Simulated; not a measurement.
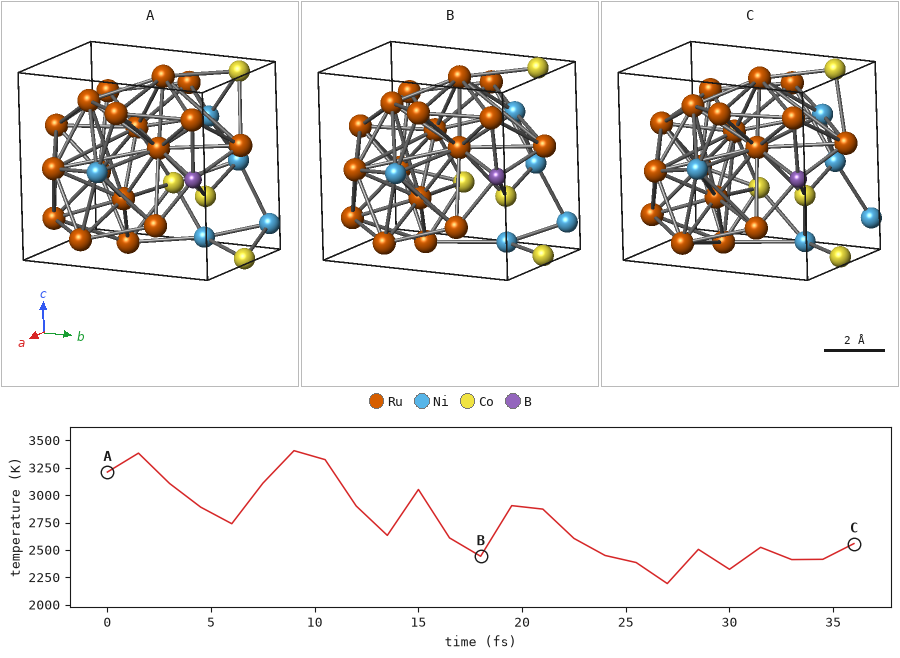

First-principles dynamics of an amorphous cell of composition Co3Ni5BRu15 (24 atoms in the cell), 36 fs long. Frames (A at 0 fs, B at 18 fs, C at 36 fs) and the history of the run. The picture is a ball-and-stick view of the simulation cell, seen slightly off an axis. Bonds to atoms that aren't drawn are left out.

Computed with DFT PBE, scalar-relativistic, plane waves, PAW. Set-up: plane-wave cutoff 320 eV; k-point mesh 1 × 1 × 1; Fermi-Dirac smearing 0.289 eV; set temperature 3350 K; time step 1.5 fs.

Q: What happens in this trajectory?

A: The mean temperature in the second half is 2507 K (standard deviation 191 K). The potential energy still changes at the end, so equilibrium isn't shown. The potential energy in the second half lies on average 221 meV per atom above the first frame. The mean pressure there is 17.9 GPa. In the second half of the run the atoms are, in the root-mean-square, this far from where they began (common drift taken out): Co 0.35 Å, Ni 0.28 Å, B 0.28 Å, Ru 0.16 Å. The run lasts only 36 fs, too short to tell vibration from diffusion.

Limits of the set-up: the cutoff lies below the recommended one; the periodic images lie only 6.5 Å apart, so the values are limited by the cell's size.

Timing: the PBE dynamics run behind this (24 atoms in its input) took 1.7 min of wall time on 2 threads of Arm Neoverse V1, with a peak memory of 0.6 GiB. The command was `dft run input.yaml --threads 2 --pin off --max-ram 5120MiB --backend cpu --events-out ev --progress --plain --runs-dir out`. The host was shared with other jobs. The program was a development build.
